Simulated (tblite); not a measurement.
# SiH4: geometry relaxation

The run: geometry relaxation of SiH4. Method and program: GFN2-xTB geometry optimisation, gas phase (tblite 0.8.0).

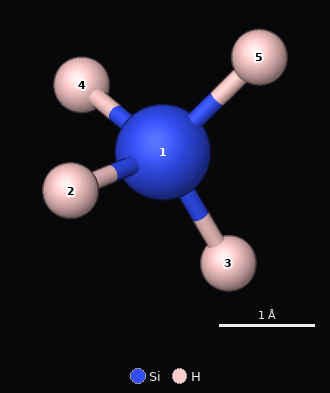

*The structure as given in the input (ball-and-stick view, seen at a tilt; atoms are numbered from 1 in the order of the input).*

Bond lengths as drawn: H–Si 1.48 to 1.53 Å.

**Input file**
```
{"job": {"xc": "GFN2-xTB", "basis": "xTB", "kind": "relax"}, "charge": 0, "multiplicity": 1}
Si     0.042900    -0.024800    -0.017800
H     -0.356200    -0.982000    -1.073100
H      1.358800     0.581800    -0.305700
H     -1.062400     1.037700    -0.037100
H      0.051400    -0.601400     1.365000
```

The first line tells a small driver script what to run in tblite; the rest is the geometry in Å.

Launch command:
```bash
OMP_NUM_THREADS=1 python <driver script> task.json out
```

**Log**
```
step      E/eV     max force
  0    -102.34297    1.006
  1    -102.37563    0.692
  2    -102.40558    0.522
  3    -102.41074    0.191
  4    -102.41336    0.130
  5    -102.41479    0.131
  6    -102.41592    0.133
  7    -102.41834    0.131
  8    -102.41972    0.091
  9    -102.42015    0.044
 10    -102.42026    0.032
 11    -102.42034    0.031
 12    -102.42048    0.032
 13    -102.42062    0.027
 14    -102.42068    0.012
 15    -102.42069    0.002
```

**Trajectory as extended XYZ (Å, eV, eV/Å), 12 frames, from step=0 to step=15**
```
5
Properties=species:S:1:pos:R:3:forces:R:3 step=0 energy=-102.34297
Si    0.0429   -0.0248   -0.0178   -0.7530   0.5310   0.2480
H    -0.3562   -0.9820   -1.0731    0.2300   0.1100   0.3280
H     1.3588    0.5818   -0.3057   -0.3100  -0.1610   0.0410
H    -1.0624    1.0377   -0.0371    0.7990  -0.6110   0.0360
H     0.0514   -0.6014    1.3650    0.0340   0.1320  -0.6520
5
Properties=species:S:1:pos:R:3:forces:R:3 step=1 energy=-102.37563
Si    0.0321   -0.0172   -0.0143   -0.4480   0.3520   0.1150
H    -0.3529   -0.9804   -1.0684    0.2020   0.1060   0.3110
H     1.3544    0.5795   -0.3052   -0.3370  -0.1530   0.0490
H    -1.0510    1.0290   -0.0366    0.5670  -0.3950   0.0370
H     0.0519   -0.5995    1.3557    0.0160   0.0900  -0.5120
5
Properties=species:S:1:pos:R:3:forces:R:3 step=2 energy=-102.40558
Si    0.0083    0.0013   -0.0081    0.4060  -0.2920  -0.1490
H    -0.3424   -0.9750   -1.0524    0.1130   0.0380   0.2000
H     1.3371    0.5717   -0.3027   -0.2650  -0.0720   0.0350
H    -1.0213    1.0082   -0.0347   -0.2380   0.3690   0.0240
H     0.0528   -0.5947    1.3291   -0.0150  -0.0430  -0.1090
5
Properties=species:S:1:pos:R:3:forces:R:3 step=4 energy=-102.41336
Si    0.0167   -0.0048   -0.0116   -0.0480   0.0340  -0.0180
H    -0.3389   -0.9747   -1.0468    0.0780  -0.0660   0.0800
H     1.3303    0.5699   -0.3020   -0.0620   0.0020  -0.0110
H    -1.0259    1.0172   -0.0339    0.0370   0.0910   0.0230
H     0.0524   -0.5963    1.3255   -0.0050  -0.0620  -0.0740
5
Properties=species:S:1:pos:R:3:forces:R:3 step=5 energy=-102.41479
Si    0.0162   -0.0044   -0.0126   -0.1090   0.0720   0.0130
H    -0.3348   -0.9756   -1.0414    0.0460  -0.1160   0.0100
H     1.3247    0.5686   -0.3018    0.0330   0.0450  -0.0320
H    -1.0239    1.0206   -0.0329    0.0340   0.0810   0.0180
H     0.0523   -0.5979    1.3199   -0.0050  -0.0810  -0.0090
5
Properties=species:S:1:pos:R:3:forces:R:3 step=6 energy=-102.41592
Si    0.0143   -0.0030   -0.0132   -0.1090   0.0730   0.0240
H    -0.3311   -0.9783   -1.0373    0.0250  -0.1290  -0.0230
H     1.3213    0.5685   -0.3022    0.0710   0.0630  -0.0400
H    -1.0221    1.0247   -0.0318    0.0210   0.0780   0.0140
H     0.0520   -0.6004    1.3158   -0.0080  -0.0850   0.0250
5
Properties=species:S:1:pos:R:3:forces:R:3 step=8 energy=-102.41972
Si    0.0038    0.0042   -0.0149   -0.0080   0.0050   0.0230
H    -0.3161   -0.9969   -1.0241   -0.0260  -0.0560  -0.0400
H     1.3131    0.5725   -0.3063    0.0580   0.0630  -0.0300
H    -1.0166    1.0476   -0.0271    0.0000   0.0240  -0.0030
H     0.0503   -0.6160    1.3037   -0.0230  -0.0370   0.0500
5
Properties=species:S:1:pos:R:3:forces:R:3 step=9 energy=-102.42015
Si    0.0026    0.0050   -0.0148    0.0200  -0.0120   0.0100
H    -0.3151   -1.0009   -1.0239   -0.0200  -0.0120  -0.0070
H     1.3141    0.5748   -0.3076    0.0090   0.0400  -0.0170
H    -1.0166    1.0516   -0.0266    0.0160  -0.0020  -0.0040
H     0.0496   -0.6190    1.3042   -0.0250  -0.0130   0.0170
5
Properties=species:S:1:pos:R:3:forces:R:3 step=10 energy=-102.42026
Si    0.0030    0.0047   -0.0145    0.0220  -0.0130   0.0030
H    -0.3159   -1.0014   -1.0247   -0.0130   0.0020   0.0090
H     1.3151    0.5759   -0.3081   -0.0110   0.0280  -0.0110
H    -1.0167    1.0516   -0.0267    0.0240  -0.0100  -0.0030
H     0.0490   -0.6194    1.3054   -0.0230  -0.0070   0.0010
5
Properties=species:S:1:pos:R:3:forces:R:3 step=12 energy=-102.42048
Si    0.0053    0.0033   -0.0138    0.0100  -0.0070  -0.0090
H    -0.3182   -1.0021   -1.0251    0.0020   0.0160   0.0260
H     1.3157    0.5801   -0.3098   -0.0270   0.0070  -0.0010
H    -1.0146    1.0507   -0.0272    0.0280  -0.0150  -0.0010
H     0.0463   -0.6206    1.3072   -0.0120   0.0000  -0.0160
5
Properties=species:S:1:pos:R:3:forces:R:3 step=13 energy=-102.42062
Si    0.0068    0.0024   -0.0135    0.0000  -0.0030  -0.0100
H    -0.3190   -1.0030   -1.0238    0.0060   0.0140   0.0220
H     1.3147    0.5835   -0.3112   -0.0210  -0.0030   0.0030
H    -1.0118    1.0507   -0.0273    0.0180  -0.0100   0.0000
H     0.0438   -0.6222    1.3071   -0.0030   0.0020  -0.0150
5
Properties=species:S:1:pos:R:3:forces:R:3 step=15 energy=-102.42069
Si    0.0071    0.0022   -0.0137   -0.0010   0.0000  -0.0010
H    -0.3184   -1.0038   -1.0216    0.0000   0.0010   0.0010
H     1.3128    0.5853   -0.3121   -0.0010  -0.0010   0.0010
H    -1.0093    1.0514   -0.0271    0.0010   0.0000  -0.0010
H     0.0423   -0.6237    1.3057    0.0010   0.0000  -0.0010
```

**Summary**

| quantity | value |
| --- | --- |
| outcome | converged |
| total energy | −102.4207 eV |
| hardware | 1 CPU thread, shared host |
| peak memory | 0.18 GiB |

Time and hardware: the GFN2-xTB geometry optimisation behind this (5 atoms in its input) needed 0.14 s of wall time on one thread of Intel Xeon Platinum 8259CL. The machine was shared with other jobs.
